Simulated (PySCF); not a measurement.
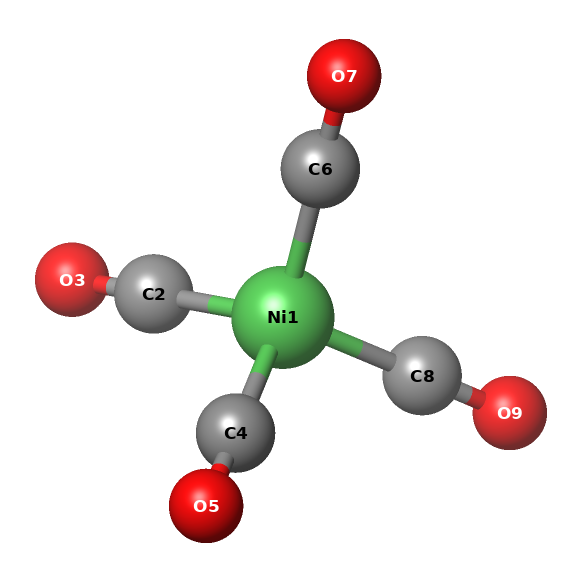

The species is neutral and a spin singlet. Computed geometry: PBE0-D3(BJ)/def2-SVP optimisation. No frequency run is at hand to confirm it as a minimum. Method: PBE/pcJ-1 (pcSseg-1 on Ni) indirect spin-spin coupling, non-relativistic, gas phase (PySCF 2.14.0). Isotopes: 13C, 17O.

Give the spin–spin coupling constants of these pairs, with the number of bonds between them: C2/O3, C4/O5, C6/O7, C8/O9.

```csv
pair,bonds apart,J (Hz)
"C2, O3",1,26.9
"C4, O5",1,26.9
"C6, O7",1,26.9
"C8, O9",1,26.9
```

Run time: the PBE/pcJ-1 Ni:pcSseg-1 indirect spin-spin coupling run behind this (9 atoms in its input) took 77 s (wall time) on one thread (processor not recorded).
